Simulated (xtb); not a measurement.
# doublet HfH2ClO2F−: GFN2-xTB

We compute an optimisation with harmonic vibrations of doublet HfH2ClO2F−. 

Program for the calculation: xtb 6.7.1.

1 further run of the same task is left out (set aside as unsound or not needed).

**1. The structure to begin with**

HfH2ClO2F−: 7 atoms, total charge -1, spin state doublet. As SMILES of the parent species, `[OH][Hf]([OH])([F])[Cl]`. Geometry: relaxed at PBE0-D4/def2-TZVP. This is one conformer, not always the lowest. That shape belongs to the parent species and isn't relaxed for this state. The run starts from this shape.

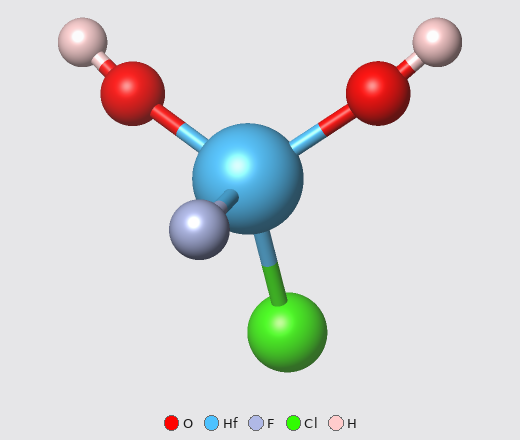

Viewed from a chosen angle; oxygen red, hafnium blue, fluorine light blue, chlorine green, hydrogen pink.

**2. An optimisation with harmonic vibrations at GFN2-xTB**

detailed.inp

```
$thermo
   temp=373.15
$end
```

mol.json

```json
{"schema_name": "qcschema_molecule", "schema_version": 2, "symbols": ["O", "Hf", "O", "F", "Cl", "H", "H"], "geometry": [0.31804091, 2.08436792, 2.38653512, -0.20068891, -0.77781127, 0.27060878, 0.71431648, -0.07917952, -3.13694537, 1.86289201, -3.47841888, 1.47719891, -4.49546948, -2.00556634, 0.44332975, 0.67198661, 3.6328095, 3.22803017, 1.24438465, 0.49548619, -4.75530682], "molecular_charge": -1, "molecular_multiplicity": 2}
```

Launch:

```bash
$ xtb mol.json --ohess tight --pop --gfn 2 --input detailed.inp > xtb.out
```

What it wrote:

```text
* xtb version 6.7.1
   ID    Z sym.   atoms
    1    8 O      1, 3
    2   72 Hf     2
    3    9 F      4
    4   17 Cl     5
    5    1 H      6, 7

           -------------------------------------------------
          |                Calculation Setup                |
           -------------------------------------------------

          program call               : xtb mol.json --ohess tight --pop --gfn 2 --input detailed.inp
          coordinate file            : mol.json
          omp threads                :                     1

           -------------------------------------------------
          |                 G F N 2 - x T B                 |
           -------------------------------------------------

      * Hamiltonian:
        H0-scaling (s, p, d)           1.850000    2.230000    2.230000
        zeta-weighting                 0.500000
      * Dispersion:
        s8                             2.700000
        a1                             0.520000
        a2                             5.000000
        s9                             5.000000
      * Repulsion:
        kExp                           1.500000    1.000000
        rExp                           1.000000
      * Coulomb:
        alpha                          2.000000
        third order                    shell-resolved
        anisotropic                    true
        a3                             3.000000
        a5                             4.000000
        cn-shift                       1.200000
        cn-exp                         4.000000
        max-rad                        5.000000

          ...................................................
          :                      SETUP                      :
          :.................................................:
          :  # basis functions                  34          :
          :  # atomic orbitals                  32          :
          :  # shells                           14          :
          :  # electrons                        33          :
          :  max. iterations                   250          :
          :  Hamiltonian                  GFN2-xTB          :
          :  restarted?                      false          :
          :  GBSA solvation                  false          :
          :  PC potential                    false          :
          :  electronic temp.          300.0000000     K    :
          :  accuracy                    1.0000000          :
          :  -> integral cutoff          0.2500000E+02      :
          :  -> integral neglect         0.1000000E-07      :
          :  -> SCF convergence          0.1000000E-05 Eh   :
          :  -> wf. convergence          0.1000000E-03 e    :
          :  Broyden damping             0.4000000          :
          :  net charge                         -1          :
          :  unpaired electrons                  0          :
          ...................................................

 iter      E             dE          RMSdq      gap      omega  full diag
   1    -10.1695921 -0.101696E+02  0.314E+01    0.50       0.0  T
   2    -17.0352241 -0.686563E+01  0.213E+01    0.33       1.0  T
   3    -19.4632479 -0.242802E+01  0.129E+01    0.03       1.0  T
[... 15 lines of this table left out ...]
  19    -20.3569078  0.363972E-09  0.324E-04    0.14     116.6  T

   *** convergence criteria satisfied after 19 iterations ***

         #    Occupation            Energy/Eh            Energy/eV
      -------------------------------------------------------------
         1        2.0000           -0.8883081             -24.1721
       ...           ...                  ...                  ...
        11        2.0000           -0.2653144              -7.2196
        12        2.0000           -0.2578101              -7.0154
        13        2.0000           -0.2573425              -7.0026
[... 8 lines of this table left out ...]
        22                          0.1248505               3.3974
       ...                                ...                  ...
        32                          0.6660544              18.1243
      -------------------------------------------------------------
                  HL-Gap            0.0050432 Eh            0.1372 eV
             Fermi-level           -0.1310048 Eh           -3.5648 eV

 SCC (total)                   0 d,  0 h,  0 min,  0.007 sec
 SCC setup                      ...        0 min,  0.000 sec (  0.880%)
 Dispersion                     ...        0 min,  0.000 sec (  0.318%)
 classical contributions        ...        0 min,  0.000 sec (  0.142%)
 integral evaluation            ...        0 min,  0.001 sec ( 13.959%)
 iterations                     ...        0 min,  0.004 sec ( 59.059%)
 molecular gradient             ...        0 min,  0.002 sec ( 23.815%)
 printout                       ...        0 min,  0.000 sec (  1.713%)

[... 3 lines left out ...]
         :: total energy             -20.301505864838 Eh    ::
[... 40 lines left out ...]
          :   grad. convergence          0.8000000E-03 Eh/α :
[... 43 lines left out ...]
 * total energy  :   -20.3069367 Eh     change       -0.5430879E-02 Eh
[... 33 lines left out ...]
 * total energy  :   -20.3115686 Eh     change       -0.1467804E-02 Eh
[... 33 lines left out ...]
 * total energy  :   -20.3159939 Eh     change       -0.9668030E-03 Eh
[... 33 lines left out ...]
 * total energy  :   -20.3177997 Eh     change       -0.8284088E-06 Eh
[... 33 lines left out ...]
 * total energy  :   -20.3201062 Eh     change       -0.7569798E-03 Eh
[... 33 lines left out ...]
 * total energy  :   -20.3235210 Eh     change       -0.1779999E-02 Eh
[... 33 lines left out ...]
 * total energy  :   -20.3265628 Eh     change       -0.1130328E-02 Eh
[... 33 lines left out ...]
 * total energy  :   -20.3276950 Eh     change       -0.3720848E-03 Eh
[... 33 lines left out ...]
 * total energy  :   -20.3280961 Eh     change       -0.2142460E-03 Eh
[... 33 lines left out ...]
 * total energy  :   -20.3283049 Eh     change       -0.7732592E-04 Eh
[... 44 lines left out ...]
 * total energy  :   -20.3283568 Eh     change       -0.1507797E-04 Eh
[... 33 lines left out ...]
 * total energy  :   -20.3268968 Eh     change       -0.1826321E-01 Eh
[... 33 lines left out ...]
 * total energy  :   -20.3291404 Eh     change        0.7502474E-04 Eh
[... 33 lines left out ...]
 * total energy  :   -20.3305133 Eh     change       -0.2610055E-03 Eh
[... 33 lines left out ...]
 * total energy  :   -20.3317475 Eh     change       -0.5777472E-03 Eh
[... 33 lines left out ...]
 * total energy  :   -20.3322891 Eh     change       -0.2266495E-03 Eh
[... 33 lines left out ...]
 * total energy  :   -20.3326088 Eh     change       -0.1468820E-03 Eh
[... 33 lines left out ...]
 * total energy  :   -20.3331881 Eh     change       -0.3771346E-03 Eh
[... 33 lines left out ...]
 * total energy  :   -20.3338715 Eh     change       -0.3220137E-03 Eh
[... 33 lines left out ...]
 * total energy  :   -20.3340742 Eh     change       -0.6006385E-03 Eh
[... 33 lines left out ...]
 * total energy  :   -20.3343010 Eh     change       -0.1164121E-03 Eh
[... 46 lines left out ...]
 * total energy  :   -20.3345335 Eh     change       -0.1313477E-03 Eh
[... 33 lines left out ...]
 * total energy  :   -20.3346796 Eh     change        0.2877997E-04 Eh
[... 33 lines left out ...]
 * total energy  :   -20.3349567 Eh     change       -0.8585586E-04 Eh
[... 33 lines left out ...]
 * total energy  :   -20.3351100 Eh     change       -0.7536311E-04 Eh
[... 33 lines left out ...]
 * total energy  :   -20.3353843 Eh     change       -0.7604671E-04 Eh
[... 33 lines left out ...]
 * total energy  :   -20.3355041 Eh     change       -0.9627309E-03 Eh
[... 33 lines left out ...]
 * total energy  :   -20.3355763 Eh     change       -0.8266192E-04 Eh
[... 35 lines left out ...]
 * total energy  :   -20.3356310 Eh     change       -0.2574096E-04 Eh
[... 33 lines left out ...]
 * total energy  :   -20.3356717 Eh     change       -0.8596544E-05 Eh
[... 35 lines left out ...]
 * total energy  :   -20.3356725 Eh     change       -0.6033628E-05 Eh
[... 22 lines left out ...]
   *** GEOMETRY OPTIMIZATION CONVERGED AFTER 63 ITERATIONS ***
[... 18 lines left out ...]
 final structure:
[... 85 lines left out ...]
          :  -> SCF convergence          0.1000000E-05 Eh   :
[... 11 lines left out ...]
   *** convergence criteria satisfied after 3 iterations ***
[... 112 lines left out ...]
molecular dipole:
[... 9 lines left out ...]
           -------------------------------------------------
          |                Geometry Summary                 |
           -------------------------------------------------

      molecular mass/u    :      266.9510108
   center of mass at/Å    :       -0.3854850      -0.4523968       0.0546665
  moments of inertia/u·Å² :        0.1445123E+03   0.2578971E+03   0.3514272E+03
Molecule has no symmetry elements
It seems to be the C1 point group
rotational constants/cm⁻¹ :        0.1166518E+00   0.6536574E-01   0.4796906E-01

 * 6 selected distances

     #   Z          #   Z                                           value/Å
     1   8 O        2  72 Hf                                      1.8949972
     2  72 Hf       3   8 O                                       1.8834427
     2  72 Hf       4   9 F                                       1.9300802
     2  72 Hf       5  17 Cl                                      2.3125927 (max)
     1   8 O        6   1 H                                       0.9624335
     3   8 O        7   1 H                                       0.9620770 (min)

 * 4 distinct bonds (by element types)

   Z      Z             #   av. dist./Å        max./Å        min./Å
   1 H    8 O           2     0.9622553     0.9624335     0.9620770
   8 O   72 Hf          2     1.8892199     1.8949972     1.8834427
   9 F   72 Hf          1     1.9300802     1.9300802     1.9300802
  17 Cl  72 Hf          1     2.3125927     2.3125927     2.3125927

           -------------------------------------------------
          |               Frequency Printout                |
           -------------------------------------------------
 projected vibrational frequencies (cm⁻¹)
eigval :       -0.00    -0.00    -0.00     0.00     0.00     0.00
eigval :       56.10   109.48   110.78   150.80   194.71   260.55
eigval :      278.59   331.82   368.87   465.36   471.26   618.68
eigval :      679.88  3584.10  3586.51
 reduced masses (amu)
   1:104.11   2: 82.29   3: 59.09   4:117.59   5: 40.04   6: 54.89   7: 22.22   8: 51.31
   9: 54.67  10: 35.82  11: 18.81  12: 52.71  13:  6.95  14:  5.97  15: 25.23  16: 28.24
  17: 26.09  18:  6.99  19:  4.09  20:  1.87  21:  1.88
 IR intensities (km·mol⁻¹)
   1:  1.75   2:  5.03   3:  3.74   4:  3.82   5:  0.65   6:  0.02   7:  3.62   8:  9.59
   9: 16.73  10: 37.63  11:  7.51  12: 47.94  13: 89.09  14:279.84  15: 38.47  16: 31.20
  17: 46.93  18:183.80  19:190.51  20:  7.38  21:  7.51
 Raman intensities (Ä⁴*amu⁻¹)
   1:  0.00   2:  0.00   3:  0.00   4:  0.00   5:  0.00   6:  0.00   7:  0.00   8:  0.00
   9:  0.00  10:  0.00  11:  0.00  12:  0.00  13:  0.00  14:  0.00  15:  0.00  16:  0.00
  17:  0.00  18:  0.00  19:  0.00  20:  0.00  21:  0.00
 output can be read by thermo (or use thermo option).
 writing <g98.out> molden fake output.
 recommended (thermochemical) frequency scaling factor: 1.0
           -------------------------------------------------
          |             Thermodynamic Functions             |
           -------------------------------------------------

c1  symmetry found (for desy threshold:  0.10E+00) used in thermo

          ...................................................
          :                      SETUP                      :
          :.................................................:
          :  # frequencies                          15      :
          :  # imaginary freq.                       0      :
          :  linear?                             false      :
          :  only rotor calc.                    false      :
          :  symmetry                               c1      :
          :  rotational number                       1      :
          :  scaling factor                  1.0000000      :
          :  rotor cutoff                   50.0000000 cm⁻¹ :
          :  imag. cutoff                  -20.0000000 cm⁻¹ :
          :.................................................:

    mode    ω/cm⁻¹     T·S(HO)/kcal·mol⁻¹    T·S(FR)/kcal·mol⁻¹   T·S(vib)
   ------------------------------------------------------------------------
       1     56.10    -1.87822 ( 61.32%)    -1.36237 ( 38.68%)    -1.67869
       2    109.48    -1.38654 ( 95.83%)    -1.11473 (  4.17%)    -1.37521
       3    110.78    -1.37793 ( 96.01%)    -1.11036 (  3.99%)    -1.36727
       4    150.80    -1.15394 ( 98.81%)    -0.99605 (  1.19%)    -1.15205
       5    194.71    -0.97128 ( 99.57%)    -0.90135 (  0.43%)    -0.97098
       6    260.55    -0.76852 ( 99.86%)    -0.79338 (  0.14%)    -0.76855
       7    278.59    -0.72311 ( 99.90%)    -0.76856 (  0.10%)    -0.72316
   ------------------------------------------------------------------------

   temp. (K)  partition function   enthalpy   heat capacity  entropy
                                   cal/mol     cal/K/mol   cal/K/mol   J/K/mol
 373.15  VIB  0.137E+04             5302.061     21.769     27.967
         ROT  0.387E+06             1112.319      2.981     28.550
         INT  0.531E+09             6414.380     24.750     56.517
         TR   0.591E+28             1853.865      4.968     43.740
         TOT                        8268.2455    29.7185   100.2566   419.4735

       T/K    H(0)-H(T)+PV         H(T)/Eh          T*S/Eh         G(T)/Eh
   ------------------------------------------------------------------------
    373.15    0.131763E-01    0.388455E-01    0.596178E-01   -0.207723E-01
   ------------------------------------------------------------------------

         :::::::::::::::::::::::::::::::::::::::::::::::::::::
         ::                  THERMODYNAMIC                  ::
         :::::::::::::::::::::::::::::::::::::::::::::::::::::
         :: total free energy         -20.356445459573 Eh   ::
         ::.................................................::
         :: total energy              -20.335673201765 Eh   ::
         :: zero point energy           0.025669257241 Eh   ::
         :: G(RRHO) w/o ZPVE           -0.046441515050 Eh   ::
         :: G(RRHO) contrib.           -0.020772257809 Eh   ::
         :::::::::::::::::::::::::::::::::::::::::::::::::::::

optimized geometry written to: xtbopt.json

           -------------------------------------------------
          | TOTAL ENERGY              -20.335673201765 Eh   |
          | TOTAL ENTHALPY            -20.296827656685 Eh   |
          | TOTAL FREE ENERGY         -20.356445459573 Eh   |
          | GRADIENT NORM               0.000389801976 Eh/α |
          | HOMO-LUMO GAP               0.603812014966 eV   |
           -------------------------------------------------

------------------------------------------------------------------------
------------------------------------------------------------------------
 total:
 * wall-time:     0 d,  0 h,  0 min,  0.471 sec
 *  cpu-time:     0 d,  0 h,  0 min,  0.470 sec
 * ratio c/w:     0.999 speedup
 SCF:
 * wall-time:     0 d,  0 h,  0 min,  0.007 sec
 *  cpu-time:     0 d,  0 h,  0 min,  0.007 sec
 * ratio c/w:     1.000 speedup
 ANC optimizer:
 * wall-time:     0 d,  0 h,  0 min,  0.286 sec
 *  cpu-time:     0 d,  0 h,  0 min,  0.285 sec
 * ratio c/w:     0.998 speedup
 analytical hessian:
 * wall-time:     0 d,  0 h,  0 min,  0.170 sec
 *  cpu-time:     0 d,  0 h,  0 min,  0.170 sec
 * ratio c/w:     1.000 speedup
```

Standard error:

```text
normal termination of xtb
```

It also wrote vibspectrum:

```text
$vibrational spectrum
#  mode     symmetry     wave number   IR intensity    selection rules
#                         cm**(-1)      (km*mol⁻¹)        IR
     1                      -0.00         0.00000          -
     2                      -0.00         0.00000          -
     3                      -0.00         0.00000          -
     4                       0.00         0.00000          -
     5                       0.00         0.00000          -
     6                       0.00         0.00000          -
     7        a             56.10         3.62224         YES
     8        a            109.48         9.58870         YES
     9        a            110.78        16.72946         YES
    10        a            150.80        37.63025         YES
    11        a            194.71         7.50954         YES
    12        a            260.55        47.94104         YES
    13        a            278.59        89.09463         YES
    14        a            331.82       279.83603         YES
    15        a            368.87        38.47063         YES
    16        a            465.36        31.19613         YES
    17        a            471.26        46.93235         YES
    18        a            618.68       183.80463         YES
    19        a            679.88       190.51051         YES
    20        a           3584.10         7.38269         YES
    21        a           3586.51         7.51203         YES
$end
```

It took 0.49 s on 1 thread of Intel Xeon Platinum 8375C at 2.90GHz (Ice Lake), shared host.

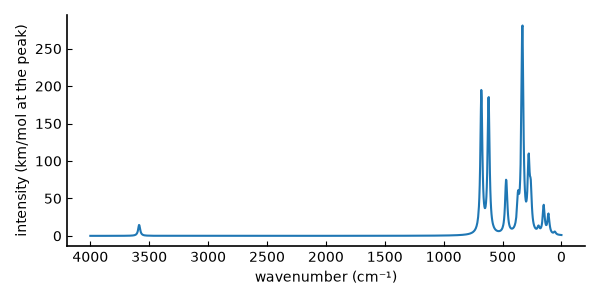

Harmonic infrared spectrum, unscaled, lines broadened by 10 cm⁻¹.

**3. Outcome**

Level: GFN2-xTB.

| quantity | value |
| --- | --- |
| total energy at the end | -20.33567 Eh |
| HOMO energy (partly filled) | -3.26 eV |
| LUMO energy | -2.65 eV |
| dispersion energy | -9.58 kJ/mol |
| mean polarisability (D4 model) | 63.9 bohr³ |
| lowest harmonic wavenumber | 56 cm⁻¹ |
| highest harmonic wavenumber | 3587 cm⁻¹ |
| zero-point energy | 67.4 kJ/mol |

**Reading.** At the final geometry: Bond lengths: O1–Hf2 1.895 Å, Hf2–O3 1.883 Å, Hf2–F4 1.930 Å, Hf2–Cl5 2.313 Å, O1–H6 0.962 Å, O3–H7 0.962 Å. Angles: O1–Hf2–O3 95.0°, O1–Hf2–F4 91.3°, O1–Hf2–Cl5 147.8°, O3–Hf2–F4 142.2°, O3–Hf2–Cl5 100.0°, F4–Hf2–Cl5 93.9°, Hf2–O1–H6 97.5°, Hf2–O3–H7 103.1°. All 15 modes are real, so the shape is a minimum at this level. Mulliken charges run from -0.66 on O1 to +0.71 on Hf2.
